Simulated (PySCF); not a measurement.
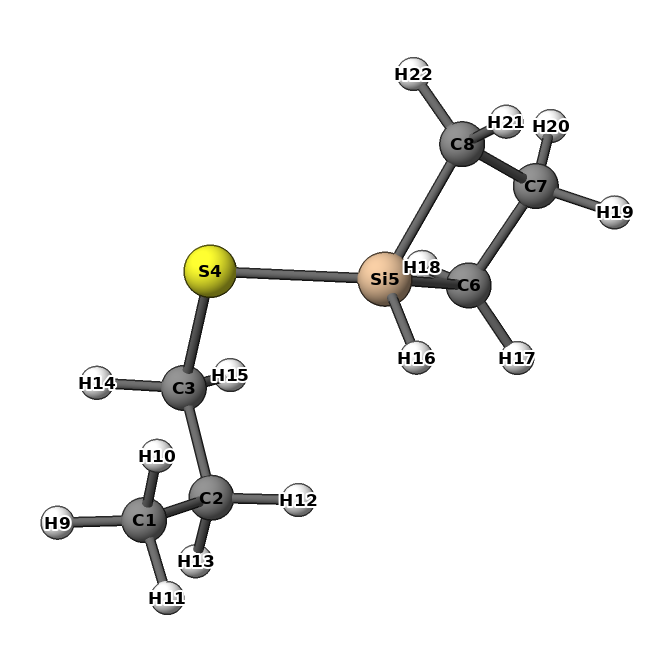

The questions are on isotropic NMR shieldings of the H atoms. The geometry was computed by an optimisation with GFN2-xTB. No frequency run is at hand to confirm it as a minimum. Properties computed with GIAO PBE0/pcSseg-1 NMR shielding, non-relativistic, gas phase (PySCF 2.14.0).

> Which H atom is the most shielded (lowest chemical shift)?

H9 (31.19 ppm).

> Which H atom is the least shielded (highest chemical shift)?

H16 (25.98 ppm).

> How wide is the range of H shifts?

5.21 ppm.

List the isotropic NMR shieldings of the H atoms.

```tsv
atom	σ (ppm)
H9	31.19
H10	29.61
H11	30.71
H12	30.61
H13	30.11
H14	29.39
H15	28.70
H16	25.98
H17	30.28
H18	30.01
H19	29.50
H20	29.40
H21	30.19
H22	29.92
```

The geometry is semi-empirical. Around Si such bond lengths and angles can be off by a tenth of an ångström or more and by several degrees, and values that hang on the shape move with them.

The PBE0/pcSseg-1 NMR shielding run behind this (22 atoms in its input) needed 78 s (wall time) on one thread of Intel Xeon Platinum 8488C, with a peak memory of 1 GiB. The host was shared, so the time is rough.
